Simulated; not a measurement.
# How Ga absorbs and reflects light

Aim: the dielectric function of Ga, and the optical constants that follow from it.

Main program and level: unnamed code; DFT, PBE, plane-wave PAW, default files, scalar-relativistic, independent-particle optical response without local fields.

### 1. Starting point

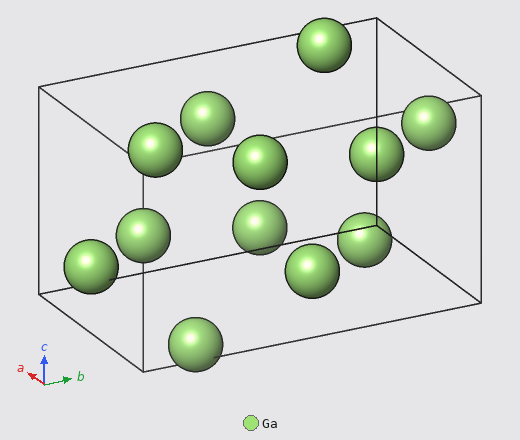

The starting structure, seen from a free direction (gallium green). This picture shows the conventional cell, with its axes. Some periodic images of atoms are drawn too.

### 2. Ground state and bands

First the ground state: is it a metal or has it a gap?

This step: DFT, PBE, plane-wave PAW, default files, scalar-relativistic, ground state.

input.yaml

```yaml
crystal:
  lattice:
    - [2.2615, -3.8305, 0.0]
    - [2.2615, 3.8305, 0.0]
    - [0.0, 0.0, 4.524]
  atoms:
    - { symbol: Ga, position: [0.3451, 0.6549, 0.419] }
    - { symbol: Ga, position: [0.1549, 0.8451, 0.919] }
    - { symbol: Ga, position: [0.6549, 0.3451, 0.581] }
    - { symbol: Ga, position: [0.8451, 0.1549, 0.081] }
kpoints:
  mp_grid: { grid: [6, 6, 5] }
  band_path:
    path:
      - [[0.0, 0.0, 0.0], [0.33714094, 0.33714094, 0.0], [0.0, 0.5, 0.0], [0.0, 0.5, 0.5], [0.33714094, 0.33714094, 0.5], [0.0, 0.0, 0.5], [0.0, 0.0, 0.0], [-0.5, 0.5, 0.0], [-0.33714094, 0.66285906, 0.0], [-0.33714094, 0.66285906, 0.5], [-0.5, 0.5, 0.5], [-0.5, 0.5, 0.0]]
      - [[0.0, 0.0, 0.5], [-0.5, 0.5, 0.5]]
    npoints: 5
scf:
  occupations: { method: fermi_dirac, width: 0.05 }
  n_extra_bands: 8
hamiltonian:
  xc: pbe
  pseudopotentials: { kind: paw }
output:
  forces: true
  stress: true
  populations: true
  write_bands: true
  write_density: true
  write_potential: true
  elf: true
  volumetric_format: npy
```

Launch:

```console
dft run input.yaml --threads 4 --pin off --max-ram 8192MiB --backend cpu --events-out ev --progress --plain --runs-dir out
```

Numbers of over 12 decimals in the logs are rounded to 6 here.

What it wrote:

```text
scf.n_extra_bands = 8 over 26 filled bands (N_el = 52.0): the run solves 34 bands
Engine: dft, aarch64-unknown-linux-gnu
Pseudopotentials: kind: paw
Pseudopotential: Ga, paw, valence charge 13, recommended cutoff 420 eV (normal), Ga.paw
Functional definition: PBE
  parameter kappa = 0.804
  parameter beta = 0.066725
  exchange = pbe_x(kappa = kappa, mu = beta*pi^2/3)
  correlation = pbe_c(beta = beta)
Crystal: 4 atoms, lattice volume = 78.380 Å³
Basis set: ecut = 420 eV, 1517 PW (Γ), exchange–correlation on 60×60×64 points (8 copies of the dense FFT grid, shifted against one another)
Bands: 34, of which v1, the nominal top of the filled ones, is band 26 counted from 1 (25 counted from 0)
Symmetry: 8 space group operations
Space group: Cmce (ITA 64), of the structure as read, at distance tolerance 4.3e-5 Å
k-points: 39 of 180
Non-local potential: Ga, projectors of the file, l = 0: 2, l = 1: 2, l = 2: 3, l = 3: 1
PAW form: soft (Blöchl's): semilocal exchange-correlation on the pseudo side does not see the compensation charge
PAW one-centre angular grid: Ga, 590 points (default); XC on 64 Gauss nodes
Initial density: superposition of atomic densities (neutral atoms: chi_scale 0, normalization atom), corrected by the library's trained network
Initial wavefunctions: pseudopotential atomic-orbital guess
Functional: x = pbe(κ = 0.804, μ = 0.219515), c = pbe(β = 0.066725)
SCF iter   1: F=—  HF=-15132.073272 eV  |F-HF|=—  |Δ(HF+E_count)|=         —  Δρ=1.62e-3  dr2=2.62e-3  ethr=1.77e-3  ⟨swp⟩=5.6  Hψ=5129  notcnv=0  defer=21
preconditioner: auto → Kerker (q_TF=auto, 2.548 Å⁻¹)  [metal: Δε(μ)=0.023 eV  Ē_g=17.109 eV  σ=0.050 eV  W_gap=0.12  n_scr=20 (ndim 8)  ℏωp=30.2 eV  f_vac=0.006  D(μ)=1.24/eV (n_scr^D=8)]
SCF iter   2: F=—  HF=-15132.070874 eV  |F-HF|=—  |Δ(HF+E_count)|=   2.40e-3  Δρ=1.09e-3  dr2=1.16e-3  ethr=5.03e-6  ⟨swp⟩=2.0  Hψ=2430  notcnv=0  defer=35
SCF iter   3: F=—  HF=-15132.070617 eV  |F-HF|=—  |Δ(HF+E_count)|=   2.57e-4  Δρ=5.77e-4  dr2=4.58e-4  ethr=2.23e-6  ⟨swp⟩=2.0  Hψ=2038  notcnv=0  defer=35
SCF iter   4: F=—  HF=-15132.070583 eV  |F-HF|=—  |Δ(HF+E_count)|=   3.43e-5  Δρ=2.76e-4  dr2=3.89e-5  ethr=8.82e-7  ⟨swp⟩=2.9  Hψ=2279  notcnv=0  defer=35
SCF iter   5: F=—  HF=-15132.070560 eV  |F-HF|=—  |Δ(HF+E_count)|=   2.25e-5  Δρ=6.44e-5  dr2=3.81e-6  ethr=7.48e-8  ⟨swp⟩=2.0  Hψ=2271  notcnv=0  defer=35
SCF iter   6: F=—  HF=-15132.070561 eV  |F-HF|=—  |Δ(HF+E_count)|=   1.05e-6  Δρ=1.78e-5  dr2=2.60e-7  ethr=7.33e-9  ⟨swp⟩=2.0  Hψ=1492  notcnv=0  defer=35
SCF iter   7: F=-15132.070561 eV  HF=-15132.070561 eV  |F-HF|=2.84e-8  |Δ(HF+E_count)|=   5.52e-8  Δρ=7.68e-6  dr2=4.00e-8  ethr=1.92e-10  ⟨swp⟩=11.9  Hψ=9424  notcnv=0
SCF 1 converged in 7 iterations: F = -15132.070561 eV  dr2 = 4.00e-8
  greatest PAW one-centre occupation: 0.994 electrons in one spin orbital (limit 2), on the Ga atom at site 2 (counted from 0), in its partial waves of l = 2
NSCF: frozen V_eff on 62 k-points
SCF converged after 7 iterations
Free energy (F): -15132.070561 eV
Harris-Foulkes:  -15132.070561 eV  (|F-HF|=2.84e-8)
Internal energy: -15132.060766 eV  (E = F + TS)
E sigma→0 (E₀):  -15132.065664 eV
Entropy (-TS):   -0.009795 eV (-2.449 meV/atom)
Fermi energy:    8.989675 eV
--- Per-component energies (eV) ---
  E_band       = -179.114187
  E_kinetic    = 461.407322
  E_local      = -7590.413398  (includes V_loc(G=0)·N_el)
  E_nonlocal   = 1690.558521
  E_hartree    = 3560.291930
  E_xc         = -277.611955
  E_vxc        = -233.136589  (∫ρ·V_xc dr)
  E_paw        = -7945.441063  (= ΣΔE_a)
  E_vpaw       = -1628.133358  (= ΣTr[D̂ρ^β])
  E_aug_tail   = -0.000406  (compensation charges beyond the density's cutoff)
  E_ewald      = -5030.851716
  E_smearing   = -0.009795  (= −TS)
  E_closure    = 0.000000  (closes the sum)
  Σ components = -15132.070561   (vs F -15132.070561, Δ=0.00e0)
--- Forces (eV/Å), atoms counted from 1 ---
  atom   1  Ga     0.00000000     0.08511933    -0.02070722
  atom   2  Ga    -0.00000000    -0.08511933    -0.02070722
  atom   3  Ga    -0.00000000    -0.08511933     0.02070722
  atom   4  Ga     0.00000000     0.08511933     0.02070722
  max |Σ_I F_I| component: 2.78e-17 eV/Å
--- Stress (GPa, compression-positive) ---
        1.799913       0.000000       0.000000
        0.000000       2.092108       0.000000
        0.000000       0.000000       1.909306
  P = ⅓ Tr σ = 1.9338 GPa (19.338 kbar)
--- Band table (eV; the first three rows and the last of 39) ---
  k-point 0: bands = [... 22 lower, 5.3553, 7.2883, 7.3688, 8.2755, 9.9622, 9.9897, 10.1005, 14.1063, ... 4 higher]
  k-point 1: bands = [... 22 lower, 7.4596, 7.5538, 7.6681, 8.4728, 9.7466, 10.1489, 10.7106, 12.6927, ... 4 higher]
  k-point 2: bands = [... 22 lower, 8.3357, 8.5170, 8.8791, 8.9112, 9.4946, 9.6521, 10.6292, 11.9302, ... 4 higher]
  k-point 38: bands = [... 22 lower, 3.3996, 4.1095, 7.0933, 7.7745, 8.6428, 8.7210, 14.3315, 15.2570, ... 4 higher]
--- Löwdin populations: 4 sites ---
  site symbol       q [e]
     0     Ga     12.9819
     1     Ga     12.9819
     2     Ga     12.9819
     3     Ga     12.9819
  spilling = 0.001396 (of n_electrons = 52.000000)
```

Run time: 3.4 s. Hardware: 4 threads of Arm Neoverse V1, shared host; peak memory 0.41 GiB; 11 s of CPU time.

The column dr2 measures how far the density is from self-consistency, as an energy; F and HF (Harris–Foulkes) agree once it is small.

Numbers from this step:

* free energy: -15132.0706 eV
* Fermi energy: 8.990 eV
* electrons: 52
* symmetry operations: 8
* pressure: 1.934 GPa
* volume: 78.38 Å³
* gap on the path: 0 eV

There are states at the Fermi level within the smearing, so the occupations stay smeared and the carriers get a Drude term. The cell is left with a pressure of 1.9 GPa and forces up to 0.09 eV/Å, as it stands unrelaxed at this level.

Electronic bands along the path, in eV, zero at the Fermi level; # counts the bands kept:

```
    point     #3     #4     #5     #6     #7     #8    #9   #10
        Γ  -3.63  -1.70  -1.62  -0.71   0.97   1.00  1.11  5.12
        X  -6.50  -0.99  -0.97  -0.18  -0.04   1.06  2.07  2.81
        S  -3.41  -3.41  -1.25  -1.25   0.81   0.81  4.14  4.14
        R  -6.15  -6.15  -1.48  -1.48   0.57   0.57  7.17  7.17
        A  -5.99  -5.99  -3.55  -3.55   4.14   4.14  5.14  5.14
        Z  -0.13  -0.13   0.08   0.08   0.10   0.10  2.15  2.15
        Γ  -3.63  -1.70  -1.62  -0.71   0.97   1.00  1.11  5.12
        Y  -4.15  -3.20  -1.65  -1.43   1.15   1.27  3.37  3.82
       X1  -6.50  -0.99  -0.97  -0.18  -0.04   1.06  2.07  2.81
       A1  -5.99  -5.99  -3.55  -3.55   4.14   4.14  5.14  5.14
        T  -5.34  -5.34  -1.19  -1.19  -0.87  -0.87  6.71  6.71
        Y  -4.15  -3.20  -1.65  -1.43   1.15   1.27  3.37  3.82
jump to Z  -0.13  -0.13   0.08   0.08   0.10   0.10  2.15  2.15
        T  -5.34  -5.34  -1.19  -1.19  -0.87  -0.87  6.71  6.71
```

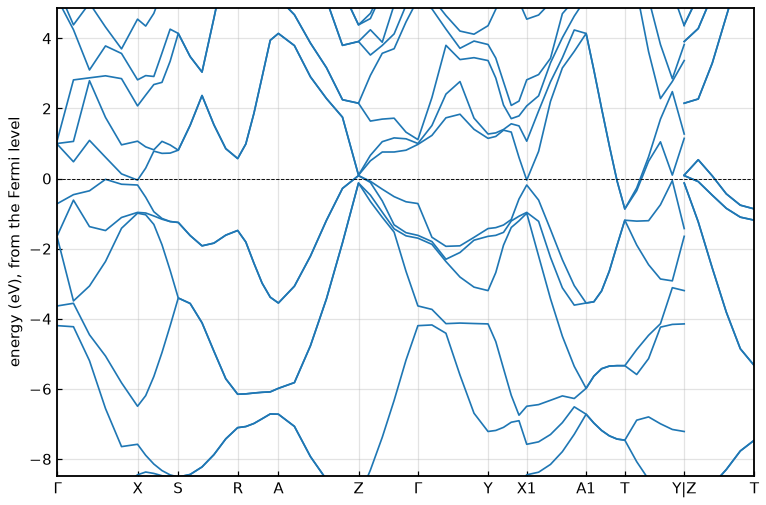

Electronic bands along the path.

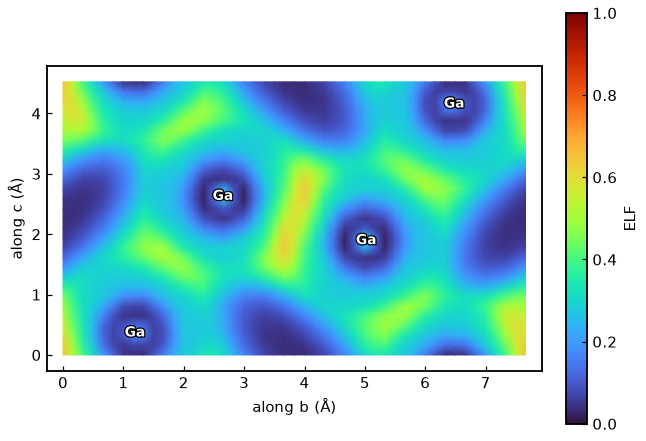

ELF in the bc plane of the conventional cell at fractional x = 0.000, with atoms of Ga within 0.2 Å of it. It is the smooth field of the valence electrons, not physical close to the nuclei.

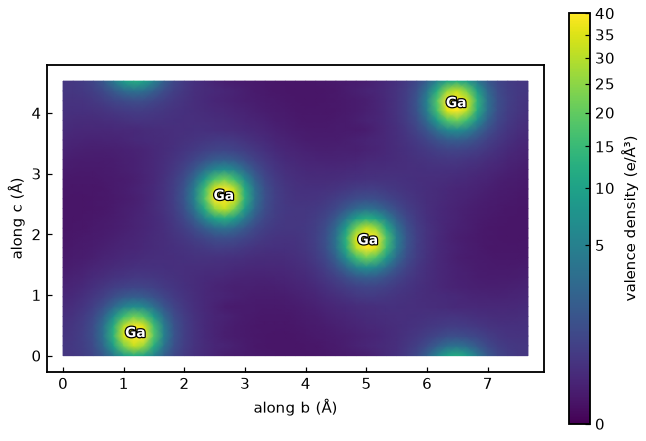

Valence density in the bc plane of the conventional cell at fractional x = 0.000, with atoms of Ga within 0.2 Å of it. It is the smooth field of the valence electrons, not physical close to the nuclei. The colour scale is stretched toward low values.

[end of part 1 of 2]

[Logs are printed without paths, hosts, clocks, repeated set-up lines and the standing remarks that a program may print on its own settings, such as how far it seeks lower states.]

[Hosts, paths, dates, database ids (printed as entryN), source tags and the programs' standing remarks are cut or masked in the printed files.]
